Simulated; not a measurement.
# 54Al₂O₃–46SiO₂ (mol %) glass: distribution of bond angles

A 54Al₂O₃–46SiO₂ (mol %) glass at 2.69 g/cm³. 114 atoms were held at 5000 K as a melt, then quenched to 300 K at 50 K/ps, with the pair potential of Pedone and co-workers (2006). After that cell and atoms were relaxed with PBE.

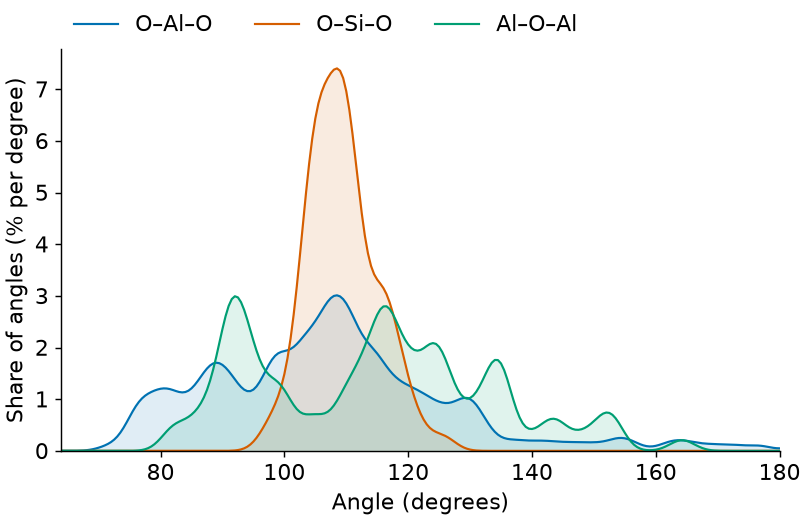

The O–Al–O angles average 107.5° with a standard deviation of 19.7°; 21 of the 30 Al atoms have four neighbours, 8 five and 1 six, counted to 2.5 Å. The O–Si–O angles average 109.4° with a standard deviation of 5.4°; nearly all Si atoms have four neighbours. The Al–O–Al angles average 114.4° with a standard deviation of 19.0°. The curves are smoothed by 2°.

Unless a measurement is named, the values are calculated.

Run time: 2.9 min on 4 threads of Arm Neoverse V2, shared host (cell relaxation, PBE, Al30Si13O71, 114 atoms, k-mesh 1×1×1, cutoff 420 eV).
